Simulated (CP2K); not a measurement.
Consider 3-formylpyrrole at its PBE geometry (Å).

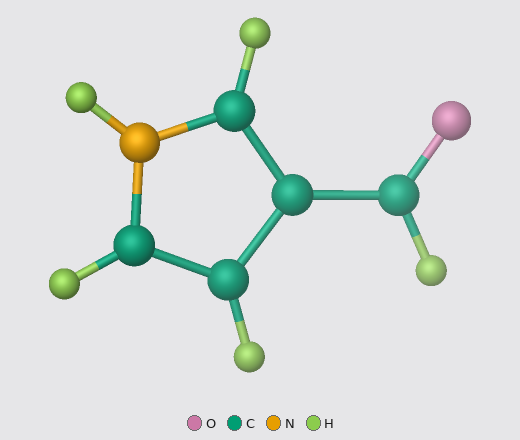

The molecule (oxygen pink, carbon teal, nitrogen orange, hydrogen green).

```xyz
12

O    -2.7629   -1.0731    0.1697
C    -2.0782   -0.0973   -0.1438
C    -0.6267   -0.0243   -0.0428
C     0.2076    1.0878   -0.3978
C     1.5112    0.7236   -0.1450
N     1.4914   -0.5715    0.3502
C     0.2129   -1.0390    0.4195
H    -2.5661    0.8277   -0.5410
H    -0.1230    2.0416   -0.7952
H     2.4464    1.2558   -0.2716
H     2.3143   -1.0984    0.6204
H    -0.0268   -2.0327    0.7776
```

Method: CP2K XAS_TDP, all-electron GAPW, PBEh(45%), aug-cc-pVDZ, TDA, no relativity.

Question: Where do the C K-edge lines lie, and how strong are they?

Leading lines: C2 281.60 eV, C3 281.62 eV, C4 281.80 eV, C5 282.74 eV and C7 281.85 eV. The leading line of an atom is its first one with 35 % of the strongest within 2.5 eV of its lowest line over the strength cut. 

The first six lines of each atom computed with a strength over 0.0015:

```csv
atom,energy (eV),states,"strength, one atom"
"C2 (bonded to C, O and H)",281.60,1,0.0631
,286.47,1,0.0155
,287.21,1,0.0032
,287.71,2,0.0038
,288.41,1,0.0104
,288.80,1,0.0040
C3 (bonded to 3 C),281.62,1,0.0155
,284.01,1,0.0334
,284.27,1,0.0082
,285.70,1,0.0020
,286.05,2,0.0033
,286.88,1,0.0058
C4 (bonded to 2 C and H),281.80,1,0.0484
,283.33,1,0.0025
,284.27,1,0.0076
,284.77,1,0.0034
,285.57,1,0.0036
,286.50,1,0.0016
"C5 (bonded to C, N and H)",282.74,1,0.0526
,284.72,1,0.0110
,285.66,1,0.0033
,286.41,1,0.0034
,286.65,1,0.0032
,287.07,1,0.0020
"C7 (bonded to C, N and H)",281.85,1,0.0508
,285.07,1,0.0084
,286.12,1,0.0057
,286.76,1,0.0023
,287.25,1,0.0085
,287.85,1,0.0140
```

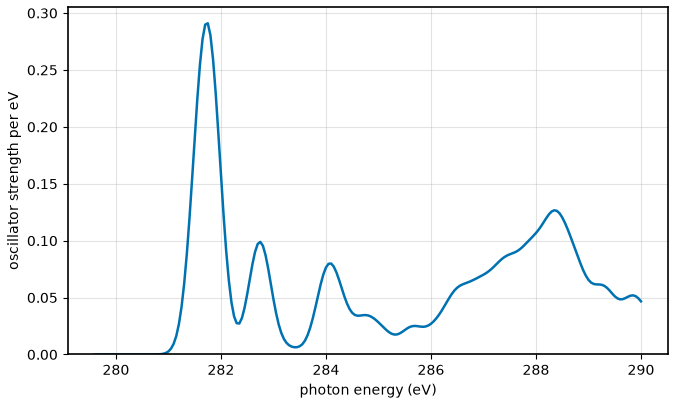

All atoms added, broadened by 0.5 eV.

Lines are vertical, at one geometry, with no vibrational structure. Without a correction of the core level, line positions, and the gaps between valence and Rydberg lines, follow the share of exact exchange. At this level such K lines come out 3 to 6 eV under measured ones. These values hold no scalar relativity, about 0.1 eV for C 1s. Rydberg lines, and the discretised continuum above threshold, depend on the basis and the box.

Cost of the run (CP2K, core-level spectrum, PBEh(45%), all-electron, C5H5NO, 12 atoms, basis aug-cc-pVDZ): 1.9 min of wall time on 2 threads of Arm Neoverse V2, shared host.

[Banner, clock and machine lines of the logs are left out without a mark of their own.]

[Logs are printed without paths, hosts, clocks, repeated set-up lines and the standing remarks that a program may print on its own settings, such as how far it seeks lower states.]

[Hosts, paths, dates, database ids (printed as entryN), source tags and the programs' standing remarks are cut or masked in the printed files.]
